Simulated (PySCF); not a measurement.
**EPR calculation of CuS**

CuS, multiplicity 2, SMILES [S][Cu], computed with UKS PBE0, IGLO-III on S, def2-TZVP-core on Cu, non-relativistic, mean-field spin-orbit, GIAO (PySCF 2.14.0).

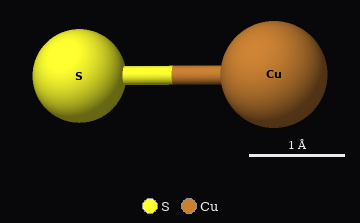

*The structure (ball-and-stick view, seen at a tilt). Sticks mark near contacts.*

Bond lengths as drawn: Cu–S 2.09 Å.

Input
```
{"job": {"kind": "epr", "xc": "PBE0"}, "charge": 0, "multiplicity": 2}
S      1.067619    -0.083019     0.006907
Cu    -1.017899    -0.004691    -0.029137
```

The first line tells a small driver script what to run in PySCF; the rest is the geometry in Å.

Launched with:
```bash
OMP_NUM_THREADS=1 python <driver script> task.json out
```

Output
```
starts in def2-SVP, energy above the lowest (Eh): 0.00000 0.00000 0.00000 0.00000 0.05125
UKS, coarse grid
  cycle   1  E = -2005.36997964  |g| = 2.55e+01
  cycle   2  E = -1869.91268340  |g| = 1.59e+01
  cycle   3  E = -1866.72116022  |g| = 1.82e+01
  cycle   4  E = -2007.55808899  |g| = 1.12e+01
  cycle   5  E = -2026.99114366  |g| = 5.28e+00
  cycle   6  E = -1982.49653639  |g| = 9.03e+00
  cycle   7  E = -2036.54387900  |g| = 3.54e+00
  cycle   8  E = -2034.91717387  |g| = 2.04e+00
  cycle   9  E = -2037.16182813  |g| = 1.64e+00
  cycle  10  E = -2037.79265396  |g| = 1.19e+00
  cycle  11  E = -2038.21034065  |g| = 7.09e-01
  cycle  12  E = -2038.29459968  |g| = 2.50e-01
  cycle  13  E = -2038.31787952  |g| = 1.13e-01
  cycle  14  E = -2038.32150936  |g| = 2.08e-02
  cycle  15  E = -2038.32161872  |g| = 4.22e-03
  cycle  16  E = -2038.32162903  |g| = 7.09e-04
  cycle  17  E = -2038.32163088  |g| = 4.97e-04
UKS, final grid
  cycle   1  E = -2038.32165142  |g| = 1.20e-03
  cycle   2  E = -2038.32164957  |g| = 3.72e-03
  cycle   3  E = -2038.32165169  |g| = 9.58e-05
  cycle   4  E = -2038.32165170  |g| = 4.30e-05
  cycle   5  E = -2038.32165170  |g| = 1.34e-05
internal stability: stable
E = -2038.32165170 Eh   <S^2> = 0.7558 (exact 0.7500)
g shifts (ppm)      1          2          3
  rmc          -301       -301       -301
  gc             10         87         66
  oz_so        2775      37737     590445
  total        2484      37523     590209
hyperfine (MHz)  atom isotope    a_iso     a_fc   dipolar eigenvalues
    0   33S      -0.76      -0.76    -81.05    -74.78    155.83
    1  63Cu    -316.43    -316.43    -67.65     26.65     41.00
```

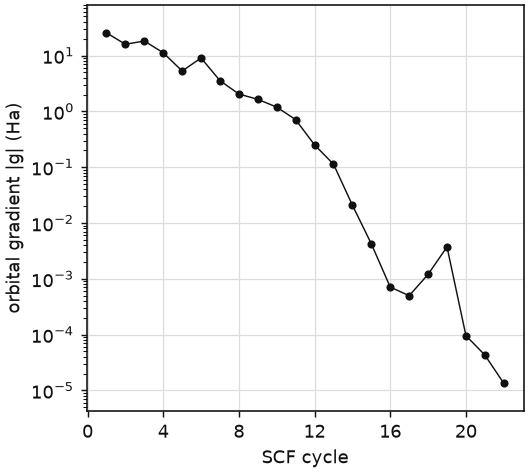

*Convergence of the self-consistent field: orbital gradient |g| against the SCF cycle.*

All cycles printed in the log are drawn one after another.

Summary

- outcome: converged
- total energy: −2038.321652 hartree
- ⟨S²⟩: 0.756
- isotropic g: 2.2124
- hardware: 1 CPU thread, shared host
- wall time: 19 s
- peak memory: 0.57 GiB

Checks after the run noted: orbitally degenerate or nearly so: second-order g, spin-orbit hyperfine and D do not apply.

Hardware: one thread of Intel Xeon 6975P-C. The machine was shared with other jobs.
